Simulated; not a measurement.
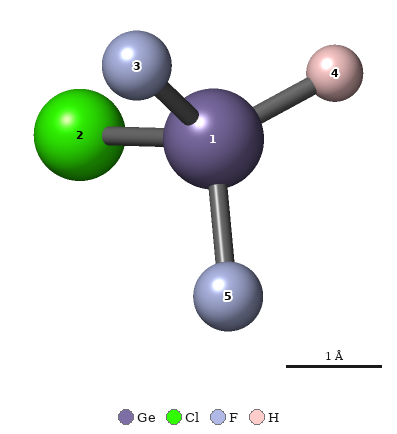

Figure 1. The starting structure (ball-and-stick view, seen at a tilt; atoms are numbered from 1 in the order of the input). Sticks mark near contacts.

## Molecular dynamics, with input and output: GeHClF2 (part 1 of 3)

System: GeHClF2.
Method: RKS PBE0-D4/def2-SVP.

It belongs to a series of runs on one base structure; here: dynamics from the last frame of an earlier run. Figures and captions count atoms from 1; the log counts them from 0 in places.

**Input**
```yaml
crystal:
  periodic: [false, false, false]
  atoms:
    - { symbol: Ge, position_ang: [-0.040981, 0.064136, 0.011982] }
    - { symbol: Cl, position_ang: [0.02478, -0.036126, 2.172466] }
    - { symbol: F, position_ang: [1.612121, -0.031896, -0.513209] }
    - { symbol: H, position_ang: [-0.710978, 1.325885, -0.442212] }
    - { symbol: F, position_ang: [-0.774236, -1.406833, -0.520633] }
basis:
  gaussian: { orbitals: def2-SVP }
hamiltonian:
  xc: pbe0
  dispersion: d4
md:
  timestep: 1.0
  n_steps: 250
  ensemble: nve
  temperature: 2000.0
  initial_velocities: maxwell_boltzmann
  seed: 425495
```

Run on 2 threads of Arm Neoverse V2, 24 GiB of memory available, shared host.

Launched with:
```bash
dft run input.yaml --threads 2 --pin off --max-ram 3072MiB --backend cpu --events-out ev --progress --plain --runs-dir out
```

**What the program printed**
```
Engine: dft, aarch64-unknown-linux-gnu
Functional definition: PBE0
  parameter a = 0.25
  parameter kappa = 0.804
  parameter beta = 0.06672455060314922
  exchange = (1 - a)*pbe_x(kappa = kappa, mu = beta*pi^2/3) + a*exact_x
  correlation = pbe_c(beta = beta)
837 factors; integrals over basis functions are off by at most 3.2e-4 eV
mean field evaluation 1: about -74458.9922 eV, gradient 4.5e1 eV
mean field evaluation 2: about -74453.0983 eV, gradient 7.7e1 eV
mean field evaluation 4: about -74462.1238 eV, gradient 1.8e0 eV
mean field evaluation 8: about -74462.1439 eV, gradient 6.0e-2 eV
mean field evaluation 16: about -74462.1440 eV, gradient 6.6e-6 eV
mean field -74462.14395328 eV, -2736.4333180289 hartree, gradient 6.6e-6 eV, S^2 0.000000; 0 other end points of the search recorded, 0 dependent functions left out
the calculation of the forces begins
reference -74462.14397326 eV, -2736.4333187635 hartree; 34, 34 occupied and 49, 49 virtual orbitals, 837 factors
md step     0: t =     0.00 fs  T =  2000.0 K  F+E_penalty+E_count = -74462.23017525 eV  E_kin = 0.775560 eV  conserved = -74461.45461526 eV  (27 SCF iters)
these checks for a lower state are left out or cut short: starts, cluster_reference, orbital_swaps, neighbouring_geometries, increment
837 factors; integrals over basis functions are off by at most 3.2e-4 eV
mean field -74462.14702503 eV, -2736.4334309138 hartree, gradient 1.2e-5 eV, S^2 0.000000; 0 other end points of the search recorded, 0 dependent functions left out
the calculation of the forces begins
reference -74462.14704499 eV, -2736.4334316472 hartree; 34, 34 occupied and 49, 49 virtual orbitals, 837 factors
md step     1: t =     1.00 fs  T =  2006.9 K  F+E_penalty+E_count = -74462.23306761 eV  E_kin = 0.778243 eV  conserved = -74461.45482500 eV  (31 SCF iters, 5 dispersion substeps)
[... from here on the SCF iterations and repeated set-up lines of each step are left out, up to the last step ...]
md step     2: t =     2.00 fs  T =  1955.9 K  F+E_penalty+E_count = -74462.21312884 eV  E_kin = 0.758449 eV  conserved = -74461.45467946 eV  (31 SCF iters, 5 dispersion substeps)
md step     3: t =     3.00 fs  T =  1852.9 K  F+E_penalty+E_count = -74462.17275077 eV  E_kin = 0.718517 eV  conserved = -74461.45423418 eV  (31 SCF iters, 5 dispersion substeps)
md step     4: t =     4.00 fs  T =  1715.5 K  F+E_penalty+E_count = -74462.11894364 eV  E_kin = 0.665248 eV  conserved = -74461.45369544 eV  (31 SCF iters, 5 dispersion substeps)
md step     5: t =     5.00 fs  T =  1565.2 K  F+E_penalty+E_count = -74462.06019873 eV  E_kin = 0.606935 eV  conserved = -74461.45326330 eV  (31 SCF iters, 5 dispersion substeps)
md step     6: t =     6.00 fs  T =  1419.1 K  F+E_penalty+E_count = -74462.00333651 eV  E_kin = 0.550282 eV  conserved = -74461.45305484 eV  (31 SCF iters, 5 dispersion substeps)
md step     7: t =     7.00 fs  T =  1285.5 K  F+E_penalty+E_count = -74461.95159407 eV  E_kin = 0.498499 eV  conserved = -74461.45309464 eV  (31 SCF iters, 5 dispersion substeps)
md step     8: t =     8.00 fs  T =  1162.8 K  F+E_penalty+E_count = -74461.90423891 eV  E_kin = 0.450924 eV  conserved = -74461.45331445 eV  (31 SCF iters, 5 dispersion substeps)
md step     9: t =     9.00 fs  T =  1042.4 K  F+E_penalty+E_count = -74461.85776303 eV  E_kin = 0.404218 eV  conserved = -74461.45354476 eV  (31 SCF iters, 5 dispersion substeps)
md step    10: t =    10.00 fs  T =   915.8 K  F+E_penalty+E_count = -74461.80866152 eV  E_kin = 0.355113 eV  conserved = -74461.45354860 eV  (31 SCF iters, 5 dispersion substeps)
md step    11: t =    11.00 fs  T =   783.8 K  F+E_penalty+E_count = -74461.75709923 eV  E_kin = 0.303936 eV  conserved = -74461.45316336 eV  (31 SCF iters, 5 dispersion substeps)
md step    12: t =    12.00 fs  T =   662.0 K  F+E_penalty+E_count = -74461.70920789 eV  E_kin = 0.256697 eV  conserved = -74461.45251067 eV  (31 SCF iters, 5 dispersion substeps)
md step    13: t =    13.00 fs  T =   575.0 K  F+E_penalty+E_count = -74461.67499429 eV  E_kin = 0.222970 eV  conserved = -74461.45202417 eV  (31 SCF iters, 5 dispersion substeps)
md step    14: t =    14.00 fs  T =   540.9 K  F+E_penalty+E_count = -74461.66181822 eV  E_kin = 0.209740 eV  conserved = -74461.45207830 eV  (31 SCF iters, 5 dispersion substeps)
md step    15: t =    15.00 fs  T =   557.9 K  F+E_penalty+E_count = -74461.66892822 eV  E_kin = 0.216351 eV  conserved = -74461.45257753 eV  (31 SCF iters, 5 dispersion substeps)
md step    16: t =    16.00 fs  T =   607.9 K  F+E_penalty+E_count = -74461.68879490 eV  E_kin = 0.235716 eV  conserved = -74461.45307869 eV  (31 SCF iters, 5 dispersion substeps)
md step    17: t =    17.00 fs  T =   671.3 K  F+E_penalty+E_count = -74461.71359327 eV  E_kin = 0.260333 eV  conserved = -74461.45325995 eV  (27 SCF iters, 5 dispersion substeps)
md step    18: t =    18.00 fs  T =   740.3 K  F+E_penalty+E_count = -74461.74019057 eV  E_kin = 0.287056 eV  conserved = -74461.45313461 eV  (31 SCF iters, 5 dispersion substeps)
md step    19: t =    19.00 fs  T =   818.4 K  F+E_penalty+E_count = -74461.77025995 eV  E_kin = 0.317352 eV  conserved = -74461.45290784 eV  (31 SCF iters, 5 dispersion substeps)
md step    20: t =    20.00 fs  T =   914.1 K  F+E_penalty+E_count = -74461.80725374 eV  E_kin = 0.354467 eV  conserved = -74461.45278674 eV  (31 SCF iters, 5 dispersion substeps)
md step    21: t =    21.00 fs  T =  1032.1 K  F+E_penalty+E_count = -74461.85313266 eV  E_kin = 0.400243 eV  conserved = -74461.45288962 eV  (31 SCF iters, 5 dispersion substeps)
md step    22: t =    22.00 fs  T =  1168.6 K  F+E_penalty+E_count = -74461.90638713 eV  E_kin = 0.453150 eV  conserved = -74461.45323715 eV  (31 SCF iters, 5 dispersion substeps)
md step    23: t =    23.00 fs  T =  1309.7 K  F+E_penalty+E_count = -74461.96164137 eV  E_kin = 0.507883 eV  conserved = -74461.45375827 eV  (31 SCF iters, 5 dispersion substeps)
md step    24: t =    24.00 fs  T =  1435.0 K  F+E_penalty+E_count = -74462.01076915 eV  E_kin = 0.556469 eV  conserved = -74461.45430003 eV  (31 SCF iters, 5 dispersion substeps)
md step    25: t =    25.00 fs  T =  1523.2 K  F+E_penalty+E_count = -74462.04532636 eV  E_kin = 0.590661 eV  conserved = -74461.45466493 eV  (31 SCF iters, 5 dispersion substeps)
md step    26: t =    26.00 fs  T =  1559.8 K  F+E_penalty+E_count = -74462.05959228 eV  E_kin = 0.604870 eV  conserved = -74461.45472199 eV  (31 SCF iters, 5 dispersion substeps)
md step    27: t =    27.00 fs  T =  1542.1 K  F+E_penalty+E_count = -74462.05253064 eV  E_kin = 0.597996 eV  conserved = -74461.45453508 eV  (29 SCF iters, 5 dispersion substeps)
md step    28: t =    28.00 fs  T =  1476.4 K  F+E_penalty+E_count = -74462.02685703 eV  E_kin = 0.572509 eV  conserved = -74461.45434817 eV  (30 SCF iters, 5 dispersion substeps)
md step    29: t =    29.00 fs  T =  1370.0 K  F+E_penalty+E_count = -74461.98559523 eV  E_kin = 0.531257 eV  conserved = -74461.45433866 eV  (29 SCF iters, 5 dispersion substeps)
md step    30: t =    30.00 fs  T =  1225.4 K  F+E_penalty+E_count = -74461.92958658 eV  E_kin = 0.475184 eV  conserved = -74461.45440288 eV  (29 SCF iters, 5 dispersion substeps)
md step    31: t =    31.00 fs  T =  1043.4 K  F+E_penalty+E_count = -74461.85886353 eV  E_kin = 0.404591 eV  conserved = -74461.45427269 eV  (30 SCF iters, 5 dispersion substeps)
md step    32: t =    32.00 fs  T =   831.8 K  F+E_penalty+E_count = -74461.77635292 eV  E_kin = 0.322551 eV  conserved = -74461.45380153 eV  (30 SCF iters, 5 dispersion substeps)
md step    33: t =    33.00 fs  T =   610.9 K  F+E_penalty+E_count = -74461.68995910 eV  E_kin = 0.236882 eV  conserved = -74461.45307753 eV  (30 SCF iters, 3 dispersion substeps)
md step    34: t =    34.00 fs  T =   409.9 K  F+E_penalty+E_count = -74461.61127360 eV  E_kin = 0.158944 eV  conserved = -74461.45232944 eV  (30 SCF iters, 3 dispersion substeps)
md step    35: t =    35.00 fs  T =   258.8 K  F+E_penalty+E_count = -74461.55214253 eV  E_kin = 0.100356 eV  conserved = -74461.45178605 eV  (27 SCF iters, 3 dispersion substeps)
md step    36: t =    36.00 fs  T =   179.3 K  F+E_penalty+E_count = -74461.52113126 eV  E_kin = 0.069534 eV  conserved = -74461.45159751 eV  (31 SCF iters, 3 dispersion substeps)
md step    37: t =    37.00 fs  T =   179.0 K  F+E_penalty+E_count = -74461.52120218 eV  E_kin = 0.069403 eV  conserved = -74461.45179881 eV  (23 SCF iters, 3 dispersion substeps)
md step    38: t =    38.00 fs  T =   250.0 K  F+E_penalty+E_count = -74461.54922917 eV  E_kin = 0.096936 eV  conserved = -74461.45229297 eV  (31 SCF iters, 3 dispersion substeps)
md step    39: t =    39.00 fs  T =   373.2 K  F+E_penalty+E_count = -74461.59759075 eV  E_kin = 0.144728 eV  conserved = -74461.45286276 eV  (31 SCF iters, 3 dispersion substeps)
md step    40: t =    40.00 fs  T =   526.8 K  F+E_penalty+E_count = -74461.65755028 eV  E_kin = 0.204294 eV  conserved = -74461.45325642 eV  (31 SCF iters, 3 dispersion substeps)
md step    41: t =    41.00 fs  T =   695.2 K  F+E_penalty+E_count = -74461.72296745 eV  E_kin = 0.269597 eV  conserved = -74461.45337050 eV  (30 SCF iters, 3 dispersion substeps)
md step    42: t =    42.00 fs  T =   872.2 K  F+E_penalty+E_count = -74461.79162784 eV  E_kin = 0.338234 eV  conserved = -74461.45339369 eV  (29 SCF iters, 3 dispersion substeps)
md step    43: t =    43.00 fs  T =  1054.0 K  F+E_penalty+E_count = -74461.86236391 eV  E_kin = 0.408705 eV  conserved = -74461.45365904 eV  (29 SCF iters, 3 dispersion substeps)
md step    44: t =    44.00 fs  T =  1227.8 K  F+E_penalty+E_count = -74461.93037706 eV  E_kin = 0.476131 eV  conserved = -74461.45424612 eV  (29 SCF iters, 3 dispersion substeps)
md step    45: t =    45.00 fs  T =  1370.5 K  F+E_penalty+E_count = -74461.98630118 eV  E_kin = 0.531459 eV  conserved = -74461.45484236 eV  (29 SCF iters, 3 dispersion substeps)
md step    46: t =    46.00 fs  T =  1458.9 K  F+E_penalty+E_count = -74462.02079421 eV  E_kin = 0.565718 eV  conserved = -74461.45507590 eV  (30 SCF iters, 3 dispersion substeps)
md step    47: t =    47.00 fs  T =  1483.3 K  F+E_penalty+E_count = -74462.03003194 eV  E_kin = 0.575181 eV  conserved = -74461.45485143 eV  (31 SCF iters, 3 dispersion substeps)
md step    48: t =    48.00 fs  T =  1451.6 K  F+E_penalty+E_count = -74462.01724175 eV  E_kin = 0.562897 eV  conserved = -74461.45434435 eV  (31 SCF iters, 3 dispersion substeps)
md step    49: t =    49.00 fs  T =  1383.1 K  F+E_penalty+E_count = -74461.99013827 eV  E_kin = 0.536331 eV  conserved = -74461.45380776 eV  (31 SCF iters, 3 dispersion substeps)
md step    50: t =    50.00 fs  T =  1298.6 K  F+E_penalty+E_count = -74461.95700834 eV  E_kin = 0.503578 eV  conserved = -74461.45343080 eV  (31 SCF iters, 3 dispersion substeps)
md step    51: t =    51.00 fs  T =  1212.9 K  F+E_penalty+E_count = -74461.92364586 eV  E_kin = 0.470343 eV  conserved = -74461.45330264 eV  (31 SCF iters, 3 dispersion substeps)
md step    52: t =    52.00 fs  T =  1130.6 K  F+E_penalty+E_count = -74461.89185890 eV  E_kin = 0.438441 eV  conserved = -74461.45341826 eV  (31 SCF iters, 3 dispersion substeps)
md step    53: t =    53.00 fs  T =  1046.7 K  F+E_penalty+E_count = -74461.85957360 eV  E_kin = 0.405898 eV  conserved = -74461.45367531 eV  (27 SCF iters, 3 dispersion substeps)
md step    54: t =    54.00 fs  T =   950.7 K  F+E_penalty+E_count = -74461.82255281 eV  E_kin = 0.368681 eV  conserved = -74461.45387202 eV  (31 SCF iters, 3 dispersion substeps)
md step    55: t =    55.00 fs  T =   835.2 K  F+E_penalty+E_count = -74461.77763404 eV  E_kin = 0.323867 eV  conserved = -74461.45376701 eV  (31 SCF iters, 3 dispersion substeps)
md step    56: t =    56.00 fs  T =   704.4 K  F+E_penalty+E_count = -74461.72641759 eV  E_kin = 0.273165 eV  conserved = -74461.45325283 eV  (31 SCF iters, 3 dispersion substeps)
md step    57: t =    57.00 fs  T =   578.1 K  F+E_penalty+E_count = -74461.67671985 eV  E_kin = 0.224172 eV  conserved = -74461.45254824 eV  (31 SCF iters, 3 dispersion substeps)
md step    58: t =    58.00 fs  T =   482.3 K  F+E_penalty+E_count = -74461.63912925 eV  E_kin = 0.187010 eV  conserved = -74461.45211912 eV  (31 SCF iters, 3 dispersion substeps)
md step    59: t =    59.00 fs  T =   433.0 K  F+E_penalty+E_count = -74461.62013179 eV  E_kin = 0.167897 eV  conserved = -74461.45223524 eV  (31 SCF iters, 3 dispersion substeps)
md step    60: t =    60.00 fs  T =   426.7 K  F+E_penalty+E_count = -74461.61815640 eV  E_kin = 0.165481 eV  conserved = -74461.45267494 eV  (31 SCF iters, 3 dispersion substeps)
md step    61: t =    61.00 fs  T =   447.8 K  F+E_penalty+E_count = -74461.62664893 eV  E_kin = 0.173649 eV  conserved = -74461.45300031 eV  (31 SCF iters, 3 dispersion substeps)
md step    62: t =    62.00 fs  T =   483.5 K  F+E_penalty+E_count = -74461.64047777 eV  E_kin = 0.187486 eV  conserved = -74461.45299191 eV  (31 SCF iters, 3 dispersion substeps)
md step    63: t =    63.00 fs  T =   533.0 K  F+E_penalty+E_count = -74461.65943844 eV  E_kin = 0.206699 eV  conserved = -74461.45273895 eV  (31 SCF iters, 3 dispersion substeps)
md step    64: t =    64.00 fs  T =   605.3 K  F+E_penalty+E_count = -74461.68718251 eV  E_kin = 0.234723 eV  conserved = -74461.45245904 eV  (31 SCF iters, 3 dispersion substeps)
md step    65: t =    65.00 fs  T =   710.8 K  F+E_penalty+E_count = -74461.72796554 eV  E_kin = 0.275632 eV  conserved = -74461.45233334 eV  (31 SCF iters, 3 dispersion substeps)
md step    66: t =    66.00 fs  T =   854.3 K  F+E_penalty+E_count = -74461.78374404 eV  E_kin = 0.331291 eV  conserved = -74461.45245268 eV  (31 SCF iters, 3 dispersion substeps)
md step    67: t =    67.00 fs  T =  1031.1 K  F+E_penalty+E_count = -74461.85266545 eV  E_kin = 0.399854 eV  conserved = -74461.45281162 eV  (31 SCF iters, 3 dispersion substeps)
md step    68: t =    68.00 fs  T =  1227.0 K  F+E_penalty+E_count = -74461.92911812 eV  E_kin = 0.475805 eV  conserved = -74461.45331313 eV  (31 SCF iters, 3 dispersion substeps)
md step    69: t =    69.00 fs  T =  1422.2 K  F+E_penalty+E_count = -74462.00529462 eV  E_kin = 0.551516 eV  conserved = -74461.45377873 eV  (31 SCF iters, 3 dispersion substeps)
md step    70: t =    70.00 fs  T =  1598.8 K  F+E_penalty+E_count = -74462.07398819 eV  E_kin = 0.619970 eV  conserved = -74461.45401779 eV  (31 SCF iters, 3 dispersion substeps)
md step    71: t =    71.00 fs  T =  1747.0 K  F+E_penalty+E_count = -74462.13143115 eV  E_kin = 0.677448 eV  conserved = -74461.45398286 eV  (28 SCF iters, 3 dispersion substeps)
md step    72: t =    72.00 fs  T =  1867.1 K  F+E_penalty+E_count = -74462.17789953 eV  E_kin = 0.724014 eV  conserved = -74461.45388563 eV  (31 SCF iters, 3 dispersion substeps)
md step    73: t =    73.00 fs  T =  1961.4 K  F+E_penalty+E_count = -74462.21461919 eV  E_kin = 0.760574 eV  conserved = -74461.45404499 eV  (29 SCF iters, 3 dispersion substeps)
md step    74: t =    74.00 fs  T =  2023.8 K  F+E_penalty+E_count = -74462.23930321 eV  E_kin = 0.784774 eV  conserved = -74461.45452915 eV  (29 SCF iters, 3 dispersion substeps)
md step    75: t =    75.00 fs  T =  2037.9 K  F+E_penalty+E_count = -74462.24529302 eV  E_kin = 0.790255 eV  conserved = -74461.45503822 eV  (29 SCF iters, 3 dispersion substeps)
md step    76: t =    76.00 fs  T =  1987.2 K  F+E_penalty+E_count = -74462.22581260 eV  E_kin = 0.770600 eV  conserved = -74461.45521249 eV  (29 SCF iters, 3 dispersion substeps)
md step    77: t =    77.00 fs  T =  1867.6 K  F+E_penalty+E_count = -74462.17913798 eV  E_kin = 0.724199 eV  conserved = -74461.45493851 eV  (29 SCF iters, 3 dispersion substeps)
md step    78: t =    78.00 fs  T =  1691.6 K  F+E_penalty+E_count = -74462.11031045 eV  E_kin = 0.655960 eV  conserved = -74461.45435094 eV  (29 SCF iters, 3 dispersion substeps)
md step    79: t =    79.00 fs  T =  1484.0 K  F+E_penalty+E_count = -74462.02914467 eV  E_kin = 0.575474 eV  conserved = -74461.45367086 eV  (29 SCF iters, 3 dispersion substeps)
md step    80: t =    80.00 fs  T =  1273.2 K  F+E_penalty+E_count = -74461.94679169 eV  E_kin = 0.493703 eV  conserved = -74461.45308888 eV  (29 SCF iters, 3 dispersion substeps)
md step    81: t =    81.00 fs  T =  1083.0 K  F+E_penalty+E_count = -74461.87269948 eV  E_kin = 0.419973 eV  conserved = -74461.45272660 eV  (28 SCF iters, 3 dispersion substeps)
md step    82: t =    82.00 fs  T =   928.5 K  F+E_penalty+E_count = -74461.81269382 eV  E_kin = 0.360069 eV  conserved = -74461.45262489 eV  (28 SCF iters, 3 dispersion substeps)
md step    83: t =    83.00 fs  T =   814.3 K  F+E_penalty+E_count = -74461.76848198 eV  E_kin = 0.315771 eV  conserved = -74461.45271073 eV  (30 SCF iters, 3 dispersion substeps)
md step    84: t =    84.00 fs  T =   738.0 K  F+E_penalty+E_count = -74461.73898835 eV  E_kin = 0.286199 eV  conserved = -74461.45278920 eV  (29 SCF iters, 3 dispersion substeps)
md step    85: t =    85.00 fs  T =   698.3 K  F+E_penalty+E_count = -74461.72344934 eV  E_kin = 0.270803 eV  conserved = -74461.45264616 eV  (30 SCF iters, 3 dispersion substeps)
md step    86: t =    86.00 fs  T =   701.8 K  F+E_penalty+E_count = -74461.72445069 eV  E_kin = 0.272150 eV  conserved = -74461.45230043 eV  (30 SCF iters, 3 dispersion substeps)
md step    87: t =    87.00 fs  T =   761.0 K  F+E_penalty+E_count = -74461.74724834 eV  E_kin = 0.295102 eV  conserved = -74461.45214645 eV  (30 SCF iters, 3 dispersion substeps)
md step    88: t =    88.00 fs  T =   879.8 K  F+E_penalty+E_count = -74461.79376984 eV  E_kin = 0.341155 eV  conserved = -74461.45261517 eV  (29 SCF iters, 3 dispersion substeps)
md step    89: t =    89.00 fs  T =  1038.9 K  F+E_penalty+E_count = -74461.85646609 eV  E_kin = 0.402846 eV  conserved = -74461.45361988 eV  (29 SCF iters, 3 dispersion substeps)
md step    90: t =    90.00 fs  T =  1199.5 K  F+E_penalty+E_count = -74461.91972945 eV  E_kin = 0.465153 eV  conserved = -74461.45457666 eV  (29 SCF iters, 3 dispersion substeps)
md step    91: t =    91.00 fs  T =  1324.1 K  F+E_penalty+E_count = -74461.96846671 eV  E_kin = 0.513465 eV  conserved = -74461.45500164 eV  (27 SCF iters, 3 dispersion substeps)
md step    92: t =    92.00 fs  T =  1394.1 K  F+E_penalty+E_count = -74461.99547458 eV  E_kin = 0.540614 eV  conserved = -74461.45486073 eV  (31 SCF iters, 3 dispersion substeps)
md step    93: t =    93.00 fs  T =  1412.9 K  F+E_penalty+E_count = -74462.00231042 eV  E_kin = 0.547892 eV  conserved = -74461.45441813 eV  (31 SCF iters, 3 dispersion substeps)
md step    94: t =    94.00 fs  T =  1396.4 K  F+E_penalty+E_count = -74461.99544896 eV  E_kin = 0.541484 eV  conserved = -74461.45396520 eV  (31 SCF iters, 3 dispersion substeps)
md step    95: t =    95.00 fs  T =  1361.6 K  F+E_penalty+E_count = -74461.98170659 eV  E_kin = 0.528016 eV  conserved = -74461.45369090 eV  (30 SCF iters, 3 dispersion substeps)
md step    96: t =    96.00 fs  T =  1318.9 K  F+E_penalty+E_count = -74461.96511627 eV  E_kin = 0.511446 eV  conserved = -74461.45366978 eV  (30 SCF iters, 3 dispersion substeps)
md step    97: t =    97.00 fs  T =  1268.2 K  F+E_penalty+E_count = -74461.94565186 eV  E_kin = 0.491778 eV  conserved = -74461.45387367 eV  (30 SCF iters, 5 dispersion substeps)
md step    98: t =    98.00 fs  T =  1200.5 K  F+E_penalty+E_count = -74461.91970991 eV  E_kin = 0.465547 eV  conserved = -74461.45416322 eV  (29 SCF iters, 5 dispersion substeps)
md step    99: t =    99.00 fs  T =  1103.9 K  F+E_penalty+E_count = -74461.88238889 eV  E_kin = 0.428089 eV  conserved = -74461.45429950 eV  (30 SCF iters, 5 dispersion substeps)
```

Run time: the PBE0-D4/def2-SVP dynamics run behind this (5 atoms in its input) took 7.4 min of wall time on 2 threads of Arm Neoverse V2. The machine was shared with other jobs. The program was a development build.
